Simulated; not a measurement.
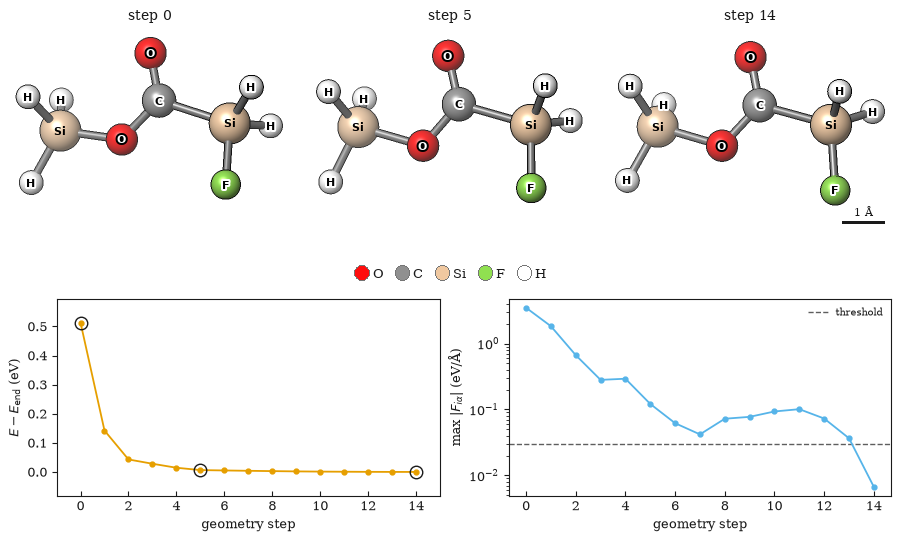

Frames of a relaxation of CH5FO2Si2 (coarse preliminary run), marked on the history of the run. A ball-and-stick model, seen at a tilt.

The start comes from a force field.

Computed with RKS PBE-D4/def2-SVP. Settings: force threshold 0.03 eV/Å; at most 200 steps.

**Describe the path.**

The energy falls by 0.513 eV in 14 geometry steps. Largest force component: 3.5 eV/Å at the start, 0.0067 eV/Å at the end. The largest moves after the best rigid fit, 0.36 Å, are those of F and H atoms. Largest moves by element: F 0.36 Å, H 0.36 Å, O 0.23 Å, Si 0.12 Å, C 0.12 Å. Some distances before and after: O–Si 1.610 → 1.750 Å, H–Si 1.447 → 1.497 Å, C–O 1.176 → 1.223 Å, H–Si 1.529 → 1.497 Å. Bond angles that change, for instance: C–O–Si 127.4° → 116.6°, O–Si–H 112.4° → 102.2°, C–Si–H 112.9° → 107.1°. Among other motions, groups turn about C–Si by about 20°. Cost: 17 s on 4 threads of Arm Neoverse V2 (shared host). From step 0 to 5: an O atom moves most (0.17 Å), energy −0.507 eV. From step 5 to 14: an H atom moves most (0.24 Å), energy −0.006 eV.

| step | E − E(0), eV | largest force component, eV/Å |
| --- | --- | --- |
| 0 | 0.0000 | 3.4936 |
| 1 | -0.3709 | 1.8327 |
| 2 | -0.4701 | 0.6673 |
| 3 | -0.4849 | 0.2812 |
| 4 | -0.4986 | 0.2927 |
| 5 | -0.5067 | 0.1214 |
| 6 | -0.5079 | 0.0620 |
| 7 | -0.5091 | 0.0419 |
| 8 | -0.5102 | 0.0724 |
| 9 | -0.5112 | 0.0773 |
| 10 | -0.5119 | 0.0933 |
| 11 | -0.5123 | 0.1011 |
| 12 | -0.5127 | 0.0729 |
| 13 | -0.5130 | 0.0366 |
| 14 | -0.5131 | 0.0067 |
